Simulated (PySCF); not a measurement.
**Two runs on C3H8SSi**

System: C3H8SSi, SMILES C=C(C)S[SiH3].
Method of the first run: GIAO PBE0/pcSseg-1 NMR shielding, non-relativistic, gas phase (PySCF 2.14.0).

The geometry comes from this level: GFN2-xTB, MD frame at 250 fs, 600 K. Text and figures count atoms from 1; the logs count them from 0 in places.

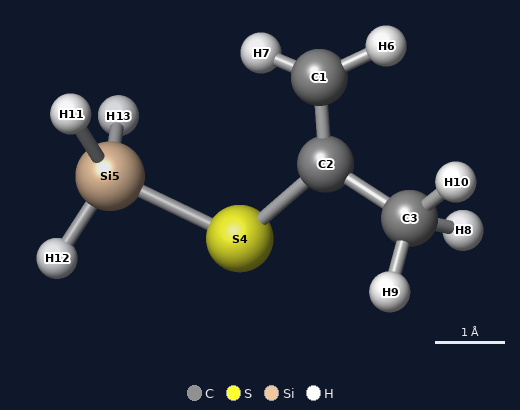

**Figure 1.** The input geometry (ball-and-stick view, seen at a tilt; atoms are numbered from 1 in the order of the input).

**Input, the first run**
```
{"job": {"kind": "nmr", "xc": "PBE0", "basis": "pcSseg-1", "pop": false}, "charge": 0, "multiplicity": 1}
C     -1.264200     0.055300     1.609600
C     -1.261200    -0.225800     0.345400
C     -2.559200    -0.372100    -0.422800
S      0.215900    -0.487100    -0.770700
Si     1.996800     0.210400     0.102300
H     -2.229800    -0.156100     2.087400
H     -0.298600     0.012000     1.948000
H     -2.938600    -1.421100    -0.587900
H     -2.501800     0.147800    -1.497600
H     -3.431300    -0.066400     0.124400
H      2.020400     1.575400     1.007900
H      2.756200     0.360400    -1.111900
H      2.362800    -0.837500     0.982600
```

The first line tells a small driver script what to run in PySCF; the rest is the geometry in Å.

Command:
```bash
OMP_NUM_THREADS=1 python <driver script> task.json out
```

Hardware: 1 CPU thread, shared host.

**Output (the first run)**
```
coarse grid: 11472 points
cycle   1  E = -806.2366052592  dE =  3.080e-01  |g| = 3.611e-01  |ddm| = 3.211e+00
cycle   2  E = -806.2324115897  dE =  4.194e-03  |g| = 3.895e-01  |ddm| = 6.952e-01
cycle   3  E = -806.2708222666  dE = -3.841e-02  |g| = 6.347e-02  |ddm| = 3.704e-01
cycle   4  E = -806.2716564927  dE = -8.342e-04  |g| = 3.332e-02  |ddm| = 9.465e-02
cycle   5  E = -806.2719416926  dE = -2.852e-04  |g| = 5.474e-03  |ddm| = 3.625e-02
cycle   6  E = -806.2719496213  dE = -7.929e-06  |g| = 2.508e-03  |ddm| = 1.078e-02
final grid: 100272 points
cycle   7  E = -806.3037165924  dE = -8.749e-06  |g| = 9.643e-03  |ddm| = 2.426e-02
cycle   8  E = -806.3036909929  dE =  2.560e-05  |g| = 1.360e-02  |ddm| = 2.447e-02
cycle   9  E = -806.3037407891  dE = -4.980e-05  |g| = 1.193e-03  |ddm| = 1.514e-02
cycle  10  E = -806.3037411158  dE = -3.266e-07  |g| = 2.936e-04  |ddm| = 1.240e-03
cycle  11  E = -806.3037411391  dE = -2.328e-08  |g| = 6.272e-05  |ddm| = 3.924e-04
cycle  12  E = -806.3037411401  dE = -1.039e-09  |g| = 2.112e-05  |ddm| = 8.463e-05
cycle  13  E = -806.3037411402  dE = -1.091e-10  |g| = 2.411e-06  |ddm| = 1.865e-05
converged SCF energy = -806.3037411402

GIAO shielding tensors (ppm)
atom      isotropic    diamagn.    paramagn.     s11        s22        s33       span
  0 C       70.670     256.769    -186.099    -47.390    106.106    153.295    200.685
  1 C       19.754     260.103    -240.349    -96.618     43.303    112.577    209.194
  2 C      150.638     242.712     -92.074    120.476    142.035    189.404     68.929
  3 S      548.457    1060.375    -511.918    332.302    418.105    894.964    562.663
  4 Si     410.156     879.724    -469.569    353.736    414.029    462.702    108.966
  5 H       25.052      30.353      -5.301     21.683     23.655     29.817      8.135
  6 H       27.233      34.829      -7.596     23.055     24.358     34.285     11.230
  7 H       28.265      27.393       0.872     25.000     26.347     33.449      8.450
  8 H       27.420      25.970       1.450     22.766     26.842     32.652      9.886
  9 H       29.740      29.206       0.534     26.087     28.125     35.009      8.921
 10 H       24.966      26.722      -1.756     22.213     23.301     29.383      7.171
 11 H       27.110      29.173      -2.064     23.009     25.228     33.093     10.084
 12 H       27.009      29.921      -2.913     22.164     25.423     33.438     11.274
```

The input of the second run differs as follows (lines with − go, lines with + come):
```diff
-C     -1.264200     0.055300     1.609600
-C     -1.261200    -0.225800     0.345400
-C     -2.559200    -0.372100    -0.422800
-S      0.215900    -0.487100    -0.770700
-Si     1.996800     0.210400     0.102300
-H     -2.229800    -0.156100     2.087400
-H     -0.298600     0.012000     1.948000
-H     -2.938600    -1.421100    -0.587900
-H     -2.501800     0.147800    -1.497600
-H     -3.431300    -0.066400     0.124400
-H      2.020400     1.575400     1.007900
-H      2.756200     0.360400    -1.111900
-H      2.362800    -0.837500     0.982600
+C     -0.306500    -1.659200     2.367200
+C     -1.259300    -1.145900     1.557300
+C     -2.040700    -0.052800     2.187300
+S     -1.698200    -1.603300    -0.089800
+Si    -0.185900    -0.421900    -0.939200
+H     -0.221300    -1.445200     3.347600
+H      0.298500    -2.546300     2.144700
+H     -1.412200     0.450400     2.904000
+H     -2.945600    -0.421000     2.704300
+H     -2.562400     0.758000     1.620100
+H      1.205200    -1.109300    -0.767100
+H      0.067300     0.779500    -0.170500
+H     -0.927100    -0.253600    -2.214100
```

Predict how the results change.

With the same method and basis, the second run lies 8.8 kcal/mol lower. The HOMO goes from −6.77 to −6.99 eV. The dipole moment goes from 0.81 to 1.39 D. Of all shieldings, the largest change is that of S4, by +76.4 ppm. The number of SCF iterations is the same.

**Output (the second run)**
```
coarse grid: 11472 points
cycle   1  E = -806.2515429241  dE =  4.008e-01  |g| = 3.516e-01  |ddm| = 3.266e+00
cycle   2  E = -806.2422516869  dE =  9.291e-03  |g| = 4.063e-01  |ddm| = 7.133e-01
cycle   3  E = -806.2840526500  dE = -4.180e-02  |g| = 7.346e-02  |ddm| = 3.937e-01
cycle   4  E = -806.2853037618  dE = -1.251e-03  |g| = 3.280e-02  |ddm| = 1.014e-01
cycle   5  E = -806.2855723485  dE = -2.686e-04  |g| = 5.812e-03  |ddm| = 3.453e-02
cycle   6  E = -806.2855819092  dE = -9.561e-06  |g| = 2.239e-03  |ddm| = 1.194e-02
final grid: 100272 points
cycle   7  E = -806.3177184585  dE = -1.257e-05  |g| = 9.674e-03  |ddm| = 2.443e-02
cycle   8  E = -806.3176980951  dE =  2.036e-05  |g| = 1.296e-02  |ddm| = 2.477e-02
cycle   9  E = -806.3177417840  dE = -4.369e-05  |g| = 1.220e-03  |ddm| = 1.568e-02
cycle  10  E = -806.3177421219  dE = -3.378e-07  |g| = 3.454e-04  |ddm| = 1.344e-03
cycle  11  E = -806.3177421550  dE = -3.313e-08  |g| = 6.326e-05  |ddm| = 4.528e-04
cycle  12  E = -806.3177421561  dE = -1.066e-09  |g| = 2.193e-05  |ddm| = 1.010e-04
cycle  13  E = -806.3177421562  dE = -1.205e-10  |g| = 2.898e-06  |ddm| = 2.270e-05
converged SCF energy = -806.3177421562

GIAO shielding tensors (ppm)
atom      isotropic    diamagn.    paramagn.     s11        s22        s33       span
  0 C       56.210     248.016    -191.806    -56.239     73.820    151.049    207.289
  1 C       32.129     258.920    -226.791    -87.902     37.231    147.059    234.961
  2 C      157.421     241.918     -84.497    121.968    154.092    196.203     74.235
  3 S      624.875    1058.723    -433.848    440.097    564.337    870.191    430.095
  4 Si     395.562     878.725    -483.163    300.048    415.409    471.228    171.180
  5 H       26.666      32.026      -5.360     22.589     26.612     30.798      8.209
  6 H       26.225      29.751      -3.526     22.597     24.677     31.400      8.802
  7 H       29.451      29.495      -0.044     24.797     28.418     35.139     10.343
  8 H       28.799      25.452       3.347     24.988     26.816     34.595      9.607
  9 H       29.274      28.939       0.336     25.652     28.044     34.127      8.475
 10 H       25.582      28.252      -2.670     21.909     24.093     30.744      8.834
 11 H       27.202      31.046      -3.844     23.628     26.759     31.219      7.591
 12 H       25.868      28.435      -2.568     21.339     23.501     32.763     11.424
```

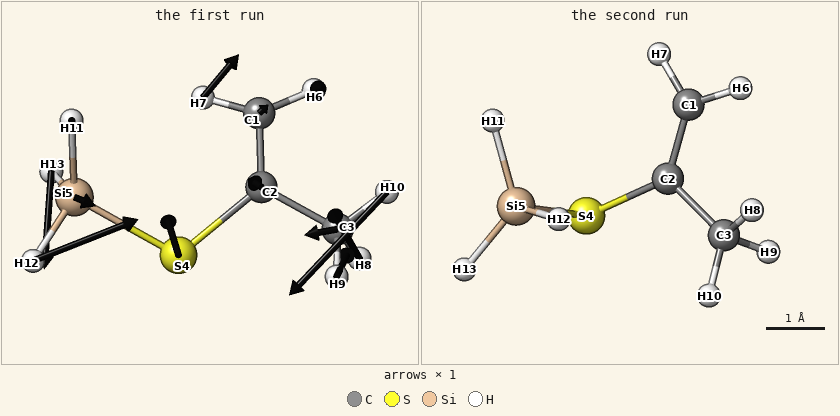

**Figure 2.** The two input geometries at one scale (ball-and-stick view, seen at a tilt). The black arrows on the first give the shifts of the atoms after the best rigid fit, at true length. The largest move after the best rigid fit is that of H10, 2.49 Å. Largest moves by element: H 2.49 Å, S 1.55 Å, C 0.60 Å, Si 0.41 Å. Among the contacts that change: C2–S4 1.870 → 1.765 Å, C1–H6 1.098 → 1.007 Å, C3–H9 1.195 → 1.105 Å, Si5–H11 1.638 → 1.561 Å.

**The two runs side by side**

| quantity | the first run | the second run |
| --- | --- | --- |
| outcome | converged | converged |
| total energy (hartree) | −806.303741 | −806.317742 |
| HOMO (eV) | −6.77 | −6.99 |
| LUMO (eV) | −0.42 | −0.45 |
| dipole moment (D) | 0.81 | 1.39 |
| shielding of C1 (ppm) | 70.7 | 56.2 |
| shielding of C2 (ppm) | 19.8 | 32.1 |
| shielding of C3 (ppm) | 150.6 | 157.4 |
| shielding of S4 (ppm) | 548.5 | 624.9 |
| shielding of Si5 (ppm) | 410.2 | 395.6 |
| shielding of H6 (ppm) | 25.1 | 26.7 |
| shielding of H9 (ppm) | 27.4 | 28.8 |
| SCF iterations | 13 | 13 |
| basis functions | 139 | 139 |
| wall time (shared host) | 48 s | 33 s |
